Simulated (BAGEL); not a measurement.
# AlH3Se (SMILES [AlH2][SeH]): RI-MP2/def2-SVPD (density fitting with svp-jkfit, cc-pvdz-ri for correlation)

Aim: a geometry optimisation of AlH3Se. 

The results are computed with BAGEL 1.2.2.

4 further runs of the same task are left out: 2 that didn't finish, 2 set aside as unsound or not needed.

**1. The molecule**

AlH3Se has 5 atoms, charge 0, and is taken as a singlet. As SMILES, `[AlH2][SeH]`. All atoms were displaced at random from a relaxed shape. The run starts from this shape.

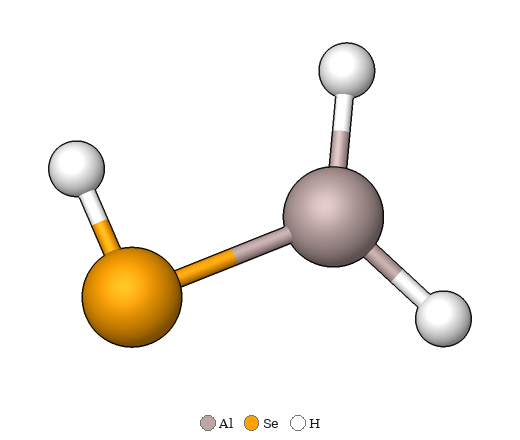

The structure, seen from a chosen angle (aluminium light grey, selenium orange, hydrogen white).

**2. A geometry optimisation at RI-MP2/def2-SVPD (density fitting with svp-jkfit, cc-pvdz-ri for correlation)**

calc.json reads:

```json
{ "bagel" : [

{
  "title" : "molecule",
  "basis" : "def2-svpd.json",
  "df_basis" : "svp-jkfit",
  "angstrom" : "false",
  "geometry" : [
    { "atom" : "Al", "xyz" : [    -0.73938747,    -1.06137791,     0.31674644 ] },
    { "atom" : "Se", "xyz" : [     1.68545429,     2.63456924,     0.99350650 ] },
    { "atom" : "H", "xyz" : [    -2.29414074,    -2.01307611,     2.68289520 ] },
    { "atom" : "H", "xyz" : [    -0.88801443,    -2.25929608,    -2.46073711 ] },
    { "atom" : "H", "xyz" : [     2.47226822,     2.59477727,    -1.69613313 ] }
  ]
},

{
  "title" : "optimize",
  "internal" : "false",
  "maxiter" : 40,
  "method" : [
    { "title" : "mp2", "ncore" : 14, "aux_basis" : "cc-pvdz-ri" }
  ]
}

]}
```

The basis set def2-SVPD is read from a file made from the Basis Set Exchange's data (not shown).

Started as:

```console
$ BAGEL_NUM_THREADS=1 BAGEL calc.json > calc.out
```

The log of the run:

```text
* using 1 threads per process

  ===============================================================
  ===============================================================

  *** Geometry ***

  { "atom" : "Al", "xyz" : [     -0.739387,     -1.061378,      0.316746 ] },
  { "atom" : "Se", "xyz" : [      1.685454,      2.634569,      0.993506 ] },
  { "atom" : "H", "xyz" : [     -2.294141,     -2.013076,      2.682895 ] },
  { "atom" : "H", "xyz" : [     -0.888014,     -2.259296,     -2.460737 ] },
  { "atom" : "H", "xyz" : [      2.472268,      2.594777,     -1.696133 ] },

  Number of auxiliary basis functions:      448

  Since a DF basis is specified, we compute 2- and 3-index integrals:
    o Being stored without compression. Storage requirement is 0.028 GB

  Number of basis functions:       89
  Number of electrons      :       50

    * METHOD: MOLECULE                             0.25

[... 15 lines left out ...]
    * SCF iteration converged.
[... 1 line left out ...]
    * Permanent dipole moment:
[... 13 lines left out ...]
      MP2 correlation energy:   -0.3165544044
[... 1 line left out ...]
    * Permanent dipole moment: MP2 unrelaxed
[... 10 lines left out ...]
    * Permanent dipole moment: MP2 relaxed
[... 25 lines left out ...]
  === Convergence status ===

                         Maximum     Tolerance   Converged?
  * Gradient            0.011624      0.000300           No
  * Displacement        0.011619      0.001200           No
  * Energy change   -2643.485875      0.000001           No

  *** Geometry optimization started ***
     iter         energy               grad rms       time

      1      -2643.48587541          0.00530389        4.19
      2      -2643.48623761          0.00387957        3.61
      3      -2643.48672108          0.00236347        3.80
[... 5 lines of this table left out ...]
      9      -2643.48697650          0.00013660        3.89

  *** Geometry ***

  { "atom" : "Al", "xyz" : [     -0.711053,     -1.018458,      0.323694 ] },
  { "atom" : "Se", "xyz" : [      1.671464,      2.612907,      0.988391 ] },
  { "atom" : "H", "xyz" : [     -1.996305,     -2.202516,      2.727987 ] },
  { "atom" : "H", "xyz" : [     -0.921811,     -2.119185,     -2.429953 ] },
  { "atom" : "H", "xyz" : [      2.315570,      2.822654,     -1.688412 ] },

    * METHOD: OPTIMIZE                            33.80

  ===============================================================
```

It took 35 s on 1 thread of Intel Xeon Platinum 8488C (Sapphire Rapids), shared host; peak memory 0.29 GiB.

Step by step:

| step | energy from the first frame kept (eV) | largest force (eV/Å) |
| --- | --- | --- |
| 0 | 0.0000 | 0.7708 |
| 1 | -0.0099 | 0.5564 |
| 2 | -0.0230 | 0.2810 |
| 3 | -0.0138 | 0.5581 |
| 4 | -0.0284 | 0.1164 |
| 5 | -0.0286 | 0.0962 |
| 6 | -0.0295 | 0.0806 |
| 7 | -0.0299 | 0.0384 |
| 8 | -0.0300 | 0.0167 |

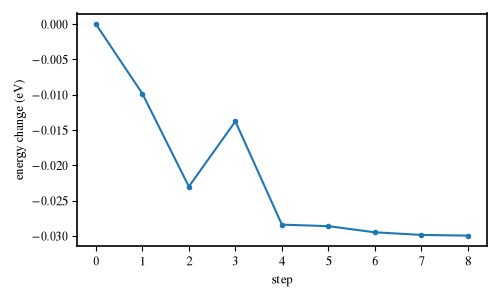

Energy along the run.

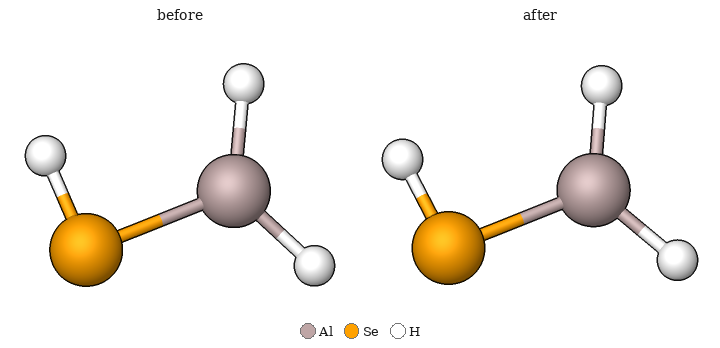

Before and after, at one scale.

After the run. Bond lengths: Al1–Se2 2.325 Å, Al1–H3 1.573 Å, Al1–H4 1.573 Å, Se2–H5 1.461 Å. Angles: Al1–Se2–H5 92.4°, Se2–Al1–H3 116.2°, Se2–Al1–H4 119.0°, H3–Al1–H4 124.8°.

**3. What came out**

Level: RI-MP2/def2-SVPD (density fitting with svp-jkfit, cc-pvdz-ri for correlation), 14 core orbitals frozen.

| quantity | value |
| --- | --- |
| total energy at the end | -2643.48698 Eh |

What this shows: At the final geometry: Bond lengths: Al1–Se2 2.325 Å, Al1–H3 1.573 Å, Al1–H4 1.573 Å, Se2–H5 1.461 Å. Angles: Al1–Se2–H5 92.4°, Se2–Al1–H3 116.2°, Se2–Al1–H4 119.0°, H3–Al1–H4 124.8°. The optimisation took 9 steps and changed the energy by -0.030 eV.
